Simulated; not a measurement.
# Layer-resolved density of states of H/Pt(100)

The density of states of H/Pt(100), projected onto the atoms of each layer (PBE, 6 × 6 k-points in the plane). Symbols along the top name the layers, the dashed line is the Fermi level. The brightest or darkest 1 % of values share one colour.

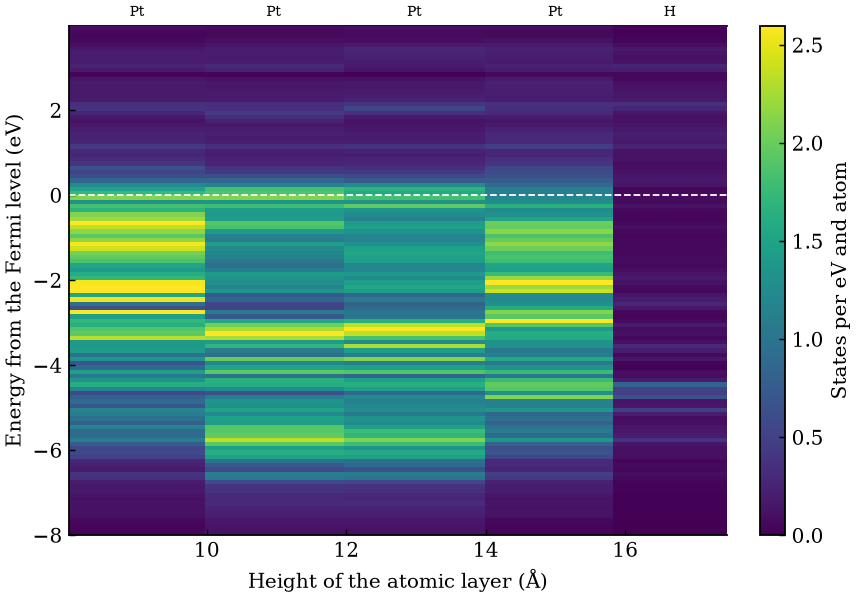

The filled H states in this window gather around −4.8 eV: 42 % of them lie within 0.75 eV of it. Within 1 eV of the Fermi level the Pt layer at 9.0 Å has the most states, 1.42 per eV and atom, and the H layer at 16.6 Å the fewest, 0.09. There is one H atom to 15.4 Å² of surface. H sits on the upper face alone, on top of metal atoms; whether it would rather sit elsewhere isn't told here. The lower face is bare. Spin–orbit coupling is left out.

Unless a measurement is named, the values are calculated.

Run time: 5.9 min on 4 threads of Arm Neoverse N1, shared host (relaxation of atoms and DOS, PBE, HPt8, 18 atoms, k-mesh 6×6×1, cutoff 420 eV).
